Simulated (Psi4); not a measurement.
## CH5FOSi: single-point calculation

The run: single-point calculation of CH5FOSi, SMILES C[SiH](O)F. Method and program: B3LYP/def2-TZVP, RKS, dispersion D3(BJ) (Psi4 1.11).

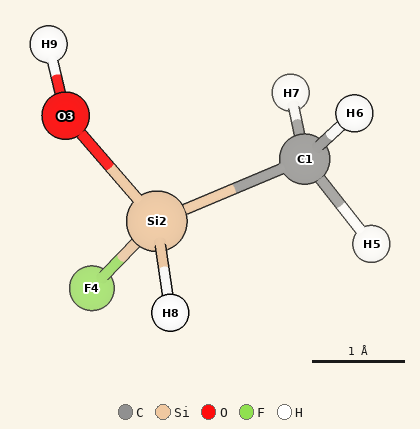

Fig. 1: The input geometry (ball-and-stick view, seen at a tilt; atoms are numbered from 1 in the order of the input). Bond lengths as drawn: C–H 1.09 to 1.26 Å, C–Si 1.85 Å, F–Si 1.60 Å, H–O 0.96 Å, H–Si 1.48 Å and O–Si 1.63 Å.

## Key numbers

| quantity | value |
| --- | --- |
| outcome | converged |
| total energy | −505.935168 hartree |
| dispersion energy | −0.009554 hartree |
| basis functions | 160 |
| HOMO | −8.70 eV |
| LUMO | 0.19 eV |
| dipole moment | 2.17 D |
| hardware | 1 thread of Intel Xeon (Sapphire Rapids), 32 GiB of memory available, shared host |
| wall time | 11 s |
| peak memory | 0.99 GiB |

## The input (run.py)
```python
import psi4

psi4.set_memory(1600000000)
psi4.set_num_threads(1)
psi4.core.set_output_file('psi4.out', False)

with open('ch5fosi.xyz') as f:
    atoms = ''.join(f.readlines()[2:])
mol = psi4.geometry('0 1\n' + atoms + 'symmetry c1')

psi4.set_options(dict(reference='rks'))

e_tot = psi4.energy('b3lyp-d3(bj)/def2-TZVP', molecule=mol)
print(f'b3lyp-d3(bj)/def2-TZVP energy: {e_tot:.10f} Eh')
```

## File ch5fosi.xyz
```
9
CH5FOSi
C     -0.954206     0.346482     0.322616
Si     0.703694    -0.095618    -0.371184
O      1.804794    -0.462218     0.779316
F      0.491094    -1.355418    -1.336684
H     -1.759300     0.624200    -0.601500
H     -0.877106     1.215482     0.980616
H     -1.379006    -0.481218     0.897216
H      1.318994     0.981782    -1.172084
H      1.579594    -1.109318     1.448716
```

Launched with:
```bash
python run.py
```

## What the program printed
```
=> Loading Basis Set <=

    Name: DEF2-TZVP
    Role: ORBITAL
    Keyword: BASIS

   => B3LYP-D3(BJ): Empirical Dispersion <=

        s6 =       1.000000
        s8 =       1.988900
        a1 =       0.398100
        a2 =       4.421100

         ---------------------------------------------------------
                                   SCF
                              RKS Reference
                        1 Threads,   1525 MiB Core
         ---------------------------------------------------------

  ==> Geometry <==

    Molecular point group: c1
    Full point group: C1

    Geometry (in Angstrom), charge = 0, multiplicity = 1:

       Center              X                  Y                   Z               Mass
    ------------   -----------------  -----------------  -----------------  -----------------
         C           -1.520498275409     0.726695829608     0.546062932198    12.000000000000
         SI           0.137401724591     0.284595829608    -0.147737067802    27.976926534650
         O            1.238501724591    -0.082004170392     1.002762932198    15.994914619570
         F           -0.075198275409    -0.975204170392    -1.113237067802    18.998403162730
         H           -2.325592275409     1.004413829608    -0.378053067802     1.007825032230
         H           -1.443398275409     1.595695829608     1.204062932198     1.007825032230
         H           -1.945298275409    -0.101004170392     1.120662932198     1.007825032230
         H            0.752701724591     1.361995829608    -0.948637067802     1.007825032230
         H            1.013301724591    -0.729104170392     1.672162932198     1.007825032230

  Running in c1 symmetry.

  Rotational constants: A =      0.22092  B =      0.19976  C =      0.12265 [cm^-1]
  Rotational constants: A =   6622.93829  B =   5988.72183  C =   3676.82965 [MHz]
  Nuclear repulsion =  182.686331178816602

  Charge       = 0
  Multiplicity = 1
  Electrons    = 42
  Nalpha       = 21
  Nbeta        = 21

  ==> Algorithm <==

  SCF Algorithm Type is DF.
  DIIS enabled.
  MOM disabled.
  Fractional occupation disabled.
  Guess Type is SAD.
  Energy threshold   = 1.00e-06
  Density threshold  = 1.00e-06
  Integral threshold = 1.00e-12

  ==> Primary Basis <==

  Basis Set: DEF2-TZVP
    Blend: DEF2-TZVP
    Number of shells: 66
    Number of basis functions: 160
    Number of Cartesian functions: 180
    Spherical Harmonics?: true
    Max angular momentum: 3

  ==> DFT Potential <==

   => LibXC <=

    Version 7.1.2

   => Composite Functional: B3LYP-D3BJ2B <=

    B3LYP-d3bj2b Hyb-GGA Exchange-Correlation Functional

    Deriv               =              1
    GGA                 =           TRUE
    Meta                =          FALSE

    Exchange Hybrid     =           TRUE
    MP2 Hybrid          =          FALSE

   => Exchange Functionals <=

    0.0800   Slater exchange
    0.7200         Becke 88

   => Exact (HF) Exchange <=

    0.2000               HF

   => Correlation Functionals <=

    0.1900   Vosko, Wilk & Nusair (VWN5_RPA)
    0.8100   Lee, Yang & Parr

   => LibXC Density Thresholds  <==

    XC_HYB_GGA_XC_B3LYP:  1.00E-15

   => Molecular Quadrature <=

    Radial Scheme          =       TREUTLER
    Pruning Scheme         =           NONE
    Nuclear Scheme         =       TREUTLER

    Blocking Scheme        =         OCTREE
    BS radius alpha        =              1
    Pruning alpha          =              1
    Radial Points          =             75
    Spherical Points       =            302
    Total Points           =         194827
    Total Blocks           =           1477
    Max Points             =            256
    Max Functions          =            157
    Weights Tolerance      =       1.00E-15

   => Loading Basis Set <=

    Name: (DEF2-TZVP AUX)
    Role: JKFIT
    Keyword: DF_BASIS_SCF

  ==> Integral Setup <==

  DFHelper Memory: AOs need 0.091 GiB; user supplied 0.461 GiB.
  SCF_SUBTYPE=INCORE selected. In-core MEM_DF algorithm will be used.
  Using in-core AOs.

  ==> MemDFJK: Density-Fitted J/K Matrices <==

    J tasked:                   Yes
    K tasked:                   Yes
    wK tasked:                   No
    Memory [MiB]:               472
    Algorithm:                 Core
    Schwarz Cutoff:           1E-12
    Mask sparsity (%):       1.8125
    Fitting Condition:        1E-10

   => Auxiliary Basis Set <=

  Basis Set: (DEF2-TZVP AUX)
    Blend: DEF2-UNIVERSAL-JKFIT
    Number of shells: 143
    Number of basis functions: 447
    Number of Cartesian functions: 530
    Spherical Harmonics?: true
    Max angular momentum: 4

  Cached 100.0% of DFT collocation blocks in 0.656 [GiB].

  Minimum eigenvalue in the overlap matrix is 1.2632324139E-03.
  Reciprocal condition number of the overlap matrix is 1.8389019380E-04.
    Using symmetric orthogonalization.

  ==> Pre-Iterations <==

  SCF Guess: Superposition of Atomic Densities via on-the-fly atomic UHF (no occupation information).

   -------------------------
    Irrep   Nso     Nmo
   -------------------------
     A        160     160
   -------------------------
    Total     160     160
   -------------------------

  ==> Iterations <==

                           Total Energy        Delta E     RMS |[F,P]|

   @DF-RKS iter SAD:  -505.21219039681995   -5.05212e+02   0.00000e+00
   @DF-RKS iter   1:  -505.48034179835821   -2.68151e-01   6.73479e-03 DIIS/ADIIS
   @DF-RKS iter   2:  -505.01476579583954    4.65576e-01   9.14175e-03 DIIS/ADIIS
   @DF-RKS iter   3:  -505.91962468648245   -9.04859e-01   1.27953e-03 DIIS/ADIIS
   @DF-RKS iter   4:  -505.93157222188569   -1.19475e-02   5.69896e-04 DIIS/ADIIS
   @DF-RKS iter   5:  -505.93511890250096   -3.54668e-03   8.01740e-05 DIIS
   @DF-RKS iter   6:  -505.93515775781788   -3.88553e-05   3.36740e-05 DIIS
   @DF-RKS iter   7:  -505.93516704562086   -9.28780e-06   7.57728e-06 DIIS
   @DF-RKS iter   8:  -505.93516749466033   -4.49039e-07   1.33937e-06 DIIS
   @DF-RKS iter   9:  -505.93516751783454   -2.31742e-08   2.43612e-07 DIIS
  Energy and wave function converged.

  ==> Post-Iterations <==

   Electrons on quadrature grid:
      Ntotal   =   41.9999978421 ; deviation = -2.158e-06

    Orbital Energies [Eh]
    ---------------------

    Doubly Occupied:

       1A    -66.149755     2A    -24.665104     3A    -19.139780
       4A    -10.179717     5A     -5.305959     6A     -3.666068
       7A     -3.664149     8A     -3.662504     9A     -1.181788
      10A     -1.019655    11A     -0.704591    12A     -0.575333
      13A     -0.507074    14A     -0.453810    15A     -0.443850
      16A     -0.422492    17A     -0.407723    18A     -0.398556
      19A     -0.372011    20A     -0.351009    21A     -0.319682

    Virtual:

      22A      0.006876    23A      0.037717    24A      0.046526
      25A      0.065380    26A      0.087164    27A      0.109206
      28A      0.112604    29A      0.133488    30A      0.178900
      31A      0.184706    32A      0.204509    33A      0.220000
      34A      0.241353    35A      0.247528    36A      0.291455
      37A      0.314636    38A      0.352309    39A      0.364413
      40A      0.387593    41A      0.404572    42A      0.419252
      43A      0.446297    44A      0.462557    45A      0.489419
      46A      0.512010    47A      0.522231    48A      0.564227
      49A      0.610514    50A      0.617381    51A      0.688716
      52A      0.698837    53A      0.727754    54A      0.741944
      55A      0.773264    56A      0.811935    57A      0.851627
      58A      0.949844    59A      0.957133    60A      0.968652
      61A      0.994365    62A      1.006714    63A      1.022273
      64A      1.033222    65A      1.080113    66A      1.132968
      67A      1.157997    68A      1.208433    69A      1.231014
      70A      1.299872    71A      1.319009    72A      1.356446
      73A      1.432336    74A      1.434078    75A      1.472412
      76A      1.489067    77A      1.551257    78A      1.570661
      79A      1.600672    80A      1.635338    81A      1.645448
      82A      1.731658    83A      1.830335    84A      1.835209
      85A      1.868335    86A      1.893700    87A      1.965258
      88A      1.972348    89A      2.027733    90A      2.040094
      91A      2.112021    92A      2.130274    93A      2.194876
      94A      2.231406    95A      2.254660    96A      2.283898
      97A      2.305162    98A      2.364176    99A      2.380954
     100A      2.387998   101A      2.453931   102A      2.524543
     103A      2.539575   104A      2.565690   105A      2.591578
     106A      2.648106   107A      2.728341   108A      2.767358
     109A      2.809938   110A      2.820534   111A      2.914953
     112A      3.133412   113A      3.144565   114A      3.194276
     115A      3.250928   116A      3.253427   117A      3.298828
     118A      3.336962   119A      3.366328   120A      3.419150
     121A      3.530377   122A      3.547475   123A      3.562793
     124A      3.719107   125A      3.820860   126A      3.974686
     127A      4.069518   128A      4.190933   129A      4.317869
     130A      5.130884   131A      5.138164   132A      5.193162
     133A      5.216959   134A      5.413745   135A      5.454888
     136A      6.163777   137A      6.230764   138A      6.332644
     139A      6.393130   140A      6.482567   141A      6.548041
     142A      6.587050   143A      6.818564   144A      6.870218
     145A      6.874665   146A      6.889276   147A      6.913374
     148A      6.931310   149A      6.989646   150A      7.023052
     151A      7.231676   152A      8.333180   153A      8.342370
     154A      8.577753   155A      8.609963   156A      8.770226
     157A     11.721869   158A     22.017600   159A     43.437064
     160A     56.890317

    Final Occupation by Irrep:
              A
    DOCC [    21 ]
    NA   [    21 ]
    NB   [    21 ]

  @DF-RKS Final Energy:  -505.93516751783454

   => Energetics <=

    Nuclear Repulsion Energy =            182.6863311788166016
    One-Electron Energy =               -1062.6616264786955526
    Two-Electron Energy =                 412.3217645248507779
    DFT Exchange-Correlation Energy =     -38.2720828943787836
    Empirical Dispersion Energy =          -0.0095538484275129
    VV10 Nonlocal Energy =                  0.0000000000000000
    Total Energy =                       -505.9351675178345431

Computation Completed

Properties will be evaluated at   0.000000,   0.000000,   0.000000 [a0]

Properties computed using the SCF density matrix

 Multipole Moments:

 ------------------------------------------------------------------------------------
     Multipole            Electronic (a.u.)      Nuclear  (a.u.)        Total (a.u.)
 ------------------------------------------------------------------------------------

 L = 1.  Multiply by 2.5417464519 to convert [e a0] to [Debye]
 Dipole X            :          3.1275258           -3.6215119           -0.4939861
 Dipole Y            :         -3.7742504            3.8619253            0.0876749
 Dipole Z            :         -2.8624171            3.5550041            0.6925870
 Magnitude           :                                                    0.8552110

 ------------------------------------------------------------------------------------

	total time  =          9 seconds =       0.15 minutes
```

## Standard output
```
b3lyp-d3(bj)/def2-TZVP energy: -505.9351675178 Eh
```

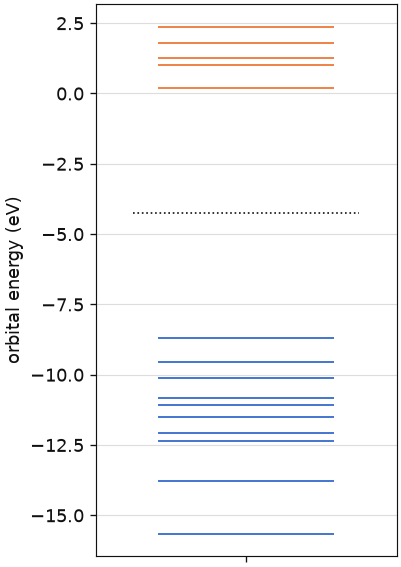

Fig. 2: Orbital energies near the frontier; the dotted line parts filled from empty levels, and levels within 0.02 eV of each other stand side by side. Highest filled −8.70 eV, lowest empty 0.19 eV, 8.89 eV apart.
